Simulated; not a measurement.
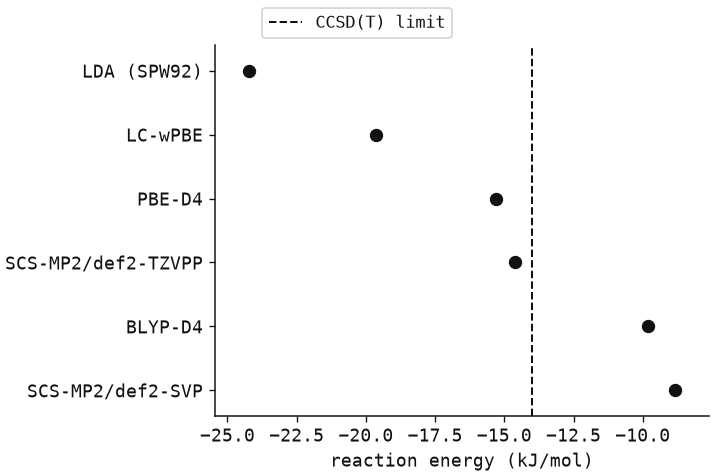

Electronic reaction energy of SnSiH₄Cl₂ ([SiH3][SnH]([Cl])[Cl]) + CH₈OSi₂ (C[SiH2]O[SiH3]) → SnSiH₅Cl ([SiH3][SnH2][Cl]) + CH₇ClOSi₂ (C[SiH2]O[SiH2]Cl) (SMILES in brackets) at several levels (functionals in def2-TZVPP unless a basis is named), isolated molecules at PBE0-D4 triple-zeta geometries, minima by their frequencies, no zero-point or thermal terms. The line is frozen-core CCSD(T) at the basis limit (MP2 extrapolated from triple and quadruple zeta, plus CCSD(T) less MP2 in a smaller set). No dispersion term is added to LC-wPBE. The distance of SCS-MP2/def2-TZVPP and SCS-MP2/def2-SVP to the limit includes basis error. Core potentials past Kr. The limit lies 4.2 kJ/mol from CCSD(T)/def2-TZVPP, so the line itself is uncertain by a part of that.

### What do zero-point energy and temperature add?

Zero-point change −0.1 kJ/mol; at 298.15 K and 1 bar the CCSD(T) limit plus thermal terms gives an enthalpy of reaction of −15.8 and a free energy of −12.2 kJ/mol (harmonic PBE0-D4 modes, ideal gas).

### Which level comes closest to the line (CCSD(T) limit), and which misses most?

Closest SCS-MP2/def2-TZVPP (−14.6 kJ/mol), against −14.0 kJ/mol; farthest LDA (SPW92) (−24.2 kJ/mol).

Note: outer-core shells are correlated without core-valence functions, which makes the correlated values less sure; spin-orbit coupling is left out, and with Sn it can shift these values; one conformer of each flexible molecule.
